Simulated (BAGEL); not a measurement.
**AlNH2BrCl (SMILES [NH2][Al]([Cl])[Br]): HF/3-21G (density fitting with qzvpp-jkfit)**

Aim: the vertical ionisation energy of AlNH2BrCl at HF/3-21G (density fitting with qzvpp-jkfit), from 2 runs. 

The calculation is run with BAGEL 1.2.2.

4 further runs of the same task are left out: 2 for a known fault of the program, 2 set aside as unsound or not needed. Runs told in other sessions of the task aren't counted.

### 1 Starting point

The species is AlNH2BrCl (6 atoms), meant as a singlet with charge 0. As SMILES, `[NH2][Al]([Cl])[Br]`. The coordinates come from a PBE0-D4/def2-TZVP relaxation.

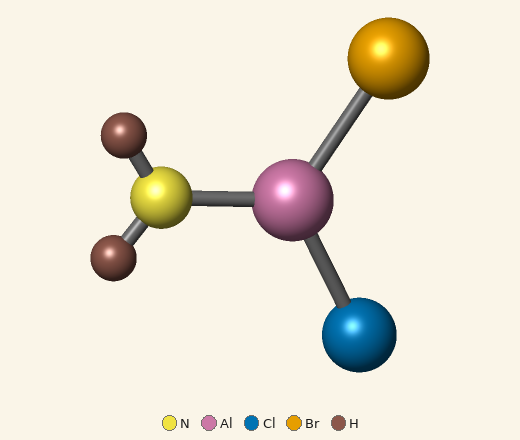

Viewed from a chosen angle; nitrogen yellow, aluminium pink, chlorine blue, bromine amber, hydrogen brown.

### 2 A single-point energy at HF/3-21G (density fitting with qzvpp-jkfit)

job.json reads:

```json
{ "bagel": [

{
  "title": "molecule",
  "basis": "3-21g",
  "df_basis": "qzvpp-jkfit",
  "angstrom": true,
  "geometry": [
    { "atom": "N", "xyz": [   -0.060200,    1.030300,   -0.052300 ] },
    { "atom": "Al", "xyz": [    0.078100,   -0.708400,    0.049200 ] },
    { "atom": "Cl", "xyz": [    1.403900,   -1.566700,    1.407100 ] },
    { "atom": "Br", "xyz": [   -1.169000,   -2.010900,   -1.279100 ] },
    { "atom": "H", "xyz": [    0.466800,    1.676700,    0.511400 ] },
    { "atom": "H", "xyz": [   -0.677500,    1.514900,   -0.682400 ] }
  ]
},
{
  "title": "hf"
},
{
  "title": "print",
  "file": "orbitals.molden",
  "orbitals": true
}

]}
```

On the command line:

```console
BAGEL_NUM_THREADS=1 BAGEL job.json > job.out
```

Standard output:

```text
* using 1 threads per process

  ===============================================================
  ===============================================================

  *** Geometry ***

  { "atom" : "N", "xyz" : [     -0.113762,      1.946985,     -0.098833 ] },
  { "atom" : "Al", "xyz" : [      0.147588,     -1.338682,      0.092975 ] },
  { "atom" : "Cl", "xyz" : [      2.652987,     -2.960634,      2.659034 ] },
  { "atom" : "Br", "xyz" : [     -2.209090,     -3.800050,     -2.417149 ] },
  { "atom" : "H", "xyz" : [      0.882124,      3.168504,      0.966406 ] },
  { "atom" : "H", "xyz" : [     -1.280289,      2.862746,     -1.289549 ] },

  Number of auxiliary basis functions:      635

  Since a DF basis is specified, we compute 2- and 3-index integrals:
    o Being stored without compression. Storage requirement is 0.019 GB

  Number of basis functions:       61
  Number of electrons      :       74

    * METHOD: MOLECULE                             0.29

  *** RHF ***

  === Nuclear Repulsion ===
   358.9739411467

      * DIIS with orbital gradients will be used.

  === RHF iteration (3-21g) ===
      0      -3313.30972393          0.01966560           0.10
      1      -3313.40007354          0.01043832           0.09
      2      -3313.42758029          0.00091285           0.09
      3      -3313.42802384          0.00020653           0.09
      4      -3313.42805999          0.00004996           0.08
      5      -3313.42806245          0.00001344           0.09
      6      -3313.42806264          0.00000395           0.09
      7      -3313.42806266          0.00000121           0.08
      8      -3313.42806266          0.00000034           0.09
      9      -3313.42806266          0.00000012           0.09
     10      -3313.42806266          0.00000003           0.09
     11      -3313.42806266          0.00000001           0.09
     12      -3313.42806266          0.00000000           0.09
    * SCF iteration converged.

    * Permanent dipole moment:
           (    0.242219,    -1.340988,     0.219549) a.u.

    * METHOD: HF                                   1.33

    * METHOD: PRINT                                0.01

  ===============================================================
```

Run time: 1.8 s. Hardware: 1 thread of Arm Neoverse V2, shared host.

### 3 The doublet cation at the same level

calc.json reads:

```json
{ "bagel" : [

{
  "title" : "molecule",
  "basis" : "3-21g",
  "df_basis" : "qzvpp-jkfit",
  "angstrom" : true,
  "geometry" : [
    { "atom" : "N", "xyz" : [      -0.060200,       1.030300,      -0.052300 ] },
    { "atom" : "Al", "xyz" : [       0.078100,      -0.708400,       0.049200 ] },
    { "atom" : "Cl", "xyz" : [       1.403900,      -1.566700,       1.407100 ] },
    { "atom" : "Br", "xyz" : [      -1.169000,      -2.010900,      -1.279100 ] },
    { "atom" : "H", "xyz" : [       0.466800,       1.676700,       0.511400 ] },
    { "atom" : "H", "xyz" : [      -0.677500,       1.514900,      -0.682400 ] }
  ]
},

{
  "title" : "uhf",
  "charge" : 1,
  "nopen" : 1
},

{
  "title" : "print",
  "file" : "orbitals.molden",
  "orbitals" : true
}

]}
```

On the command line:

```console
BAGEL_NUM_THREADS=1 BAGEL calc.json > calc.out
```

Standard output:

```text
* using 1 threads per process

  ===============================================================
  ===============================================================

  *** Geometry ***

  { "atom" : "N", "xyz" : [     -0.113762,      1.946985,     -0.098833 ] },
  { "atom" : "Al", "xyz" : [      0.147588,     -1.338682,      0.092975 ] },
  { "atom" : "Cl", "xyz" : [      2.652987,     -2.960634,      2.659034 ] },
  { "atom" : "Br", "xyz" : [     -2.209090,     -3.800050,     -2.417149 ] },
  { "atom" : "H", "xyz" : [      0.882124,      3.168504,      0.966406 ] },
  { "atom" : "H", "xyz" : [     -1.280289,      2.862746,     -1.289549 ] },

  Number of auxiliary basis functions:      635

  Since a DF basis is specified, we compute 2- and 3-index integrals:
    o Being stored without compression. Storage requirement is 0.019 GB

  Number of basis functions:       61
  Number of electrons      :       74

    * METHOD: MOLECULE                             0.29

  *** Open-shell HF ***

  === Nuclear Repulsion ===
   358.9739411467

      * DIIS with orbital gradients will be used.

  === UHF iteration (3-21g) ===
      0      -3312.99019883          0.02037624           0.19
      1      -3313.07212280          0.00790634           0.19
      2      -3313.08634514          0.00301438           0.18
      3      -3313.09028433          0.00154960           0.18
      4      -3313.09285193          0.00061233           0.18
      5      -3313.09315419          0.00033537           0.19
      6      -3313.09330086          0.00008570           0.18
      7      -3313.09332186          0.00001729           0.18
      8      -3313.09332494          0.00000619           0.18
      9      -3313.09332566          0.00000251           0.18
     10      -3313.09332600          0.00000122           0.17
     11      -3313.09332611          0.00000050           0.17
     12      -3313.09332613          0.00000025           0.17
     13      -3313.09332614          0.00000013           0.17
     14      -3313.09332614          0.00000004           0.17
     15      -3313.09332614          0.00000002           0.17
     16      -3313.09332614          0.00000001           0.18
    * SCF iteration converged.

    * S^2 (UHF) is 0.7574

    * Permanent dipole moment:
           (   -0.062264,    -4.461261,    -0.172842) a.u.

    * METHOD: UHF                                  3.24

    * METHOD: PRINT                                0.01

  ===============================================================
```

It took 3.9 s on 1 thread of Arm Neoverse V2, shared host.

### 4 Summary of results

Level: HF/3-21G (density fitting with qzvpp-jkfit).

| quantity | value |
| --- | --- |
| singlet AlNH2BrCl: total energy | -3313.42806 Eh |
| singlet AlNH2BrCl: dipole moment | 3.51 D |
| singlet AlNH2BrCl: HOMO energy | -11.27 eV |
| singlet AlNH2BrCl: LUMO energy | 2.43 eV |
| singlet AlNH2BrCl: HOMO–LUMO gap | 13.69 eV |
| doublet cation: total energy | -3313.09333 Eh |
| doublet cation: ⟨S²⟩ | 0.757 |
| vertical ionisation energy (to the doublet cation) | 9.109 eV |

The vertical ionisation energy comes to 9.11 eV (210 kcal/mol). The negative HOMO energy of the first species, 11.27 eV, lies 2.16 eV above that difference.
